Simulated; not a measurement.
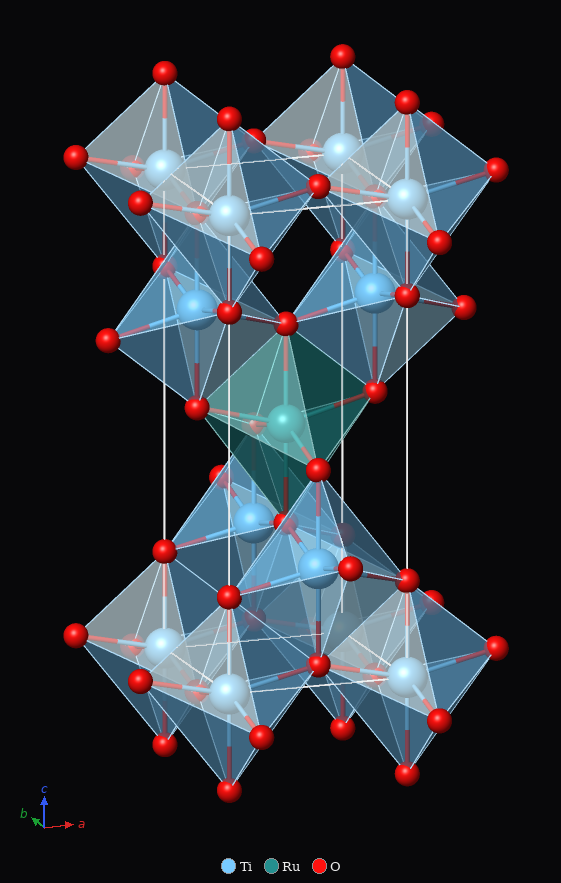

This polyhedral model is shown slightly off an axis. The box is the conventional unit cell; atoms on or close to its faces, edges and corners are drawn wherever they repeat. A few atoms beyond the faces are included.

Ti$_{3}$RuO$_{8}$, space group P-4m2 (No. 115), a = 3.790 Å, b = 3.790 Å, c = 9.914 Å, α = 90.00°, β = 90.00°, γ = 90.00°. Origin of the cell: a structure type filled with these elements by a generator (whether the compound takes this form wasn't checked). Earlier steps of the study, as a rule a relaxation of our own, may have changed the cell and positions, so they can lie some per cent off the listed ones. It was run through an electronic-structure code as a DFT input.

This one geometry was computed with an electronic-structure code (DFT, plane waves, PAW) at three levels of theory: PBE+U (U_eff = 4.00 eV on Ti d), PBE and r2SCAN.

Which level gives the highest pressure at this volume, and what does that say about its equilibrium volume?

Answer. Highest: PBE+U (U_eff = 4.00 eV on Ti d) (2.4 GPa), which points to the largest equilibrium volume. Lowest, with the smallest volume: r2SCAN (-4.8 GPa). Levels within 0.5 GPa of each other can't be told apart.

How does the band gap change with the level of theory?

Answer. All levels give a metal.

Collect the results in a table.

Answer.
| level | cutoff (eV) | k-mesh of the run's cell | gap (eV) | pressure (GPa) |
| --- | --- | --- | --- | --- |
| PBE+U (U_eff = 4.00 eV on Ti d) | 420 | 10×10×4 | metal | 2.4 |
| PBE | 420 | 10×10×4 | metal | 0.0 |
| r2SCAN | 500 | 10×10×4 | metal | -4.8 |

Gaps are taken on the k-mesh, the band path or extra points of each run.

Wall times with 12 atoms in the input: PBE single point, 85 s; PBE+U single point, 1.8 min; r2SCAN single point, 2.6 min. They ran on 4 threads of Arm Neoverse V1. Launch command: `dft run input.yaml --threads 4 --pin off --max-ram 8192MiB --backend cpu --events-out ev --progress --plain --runs-dir out`. Each time covers all that its run computed. The hosts were shared, so the times are rough. The program was a development build.
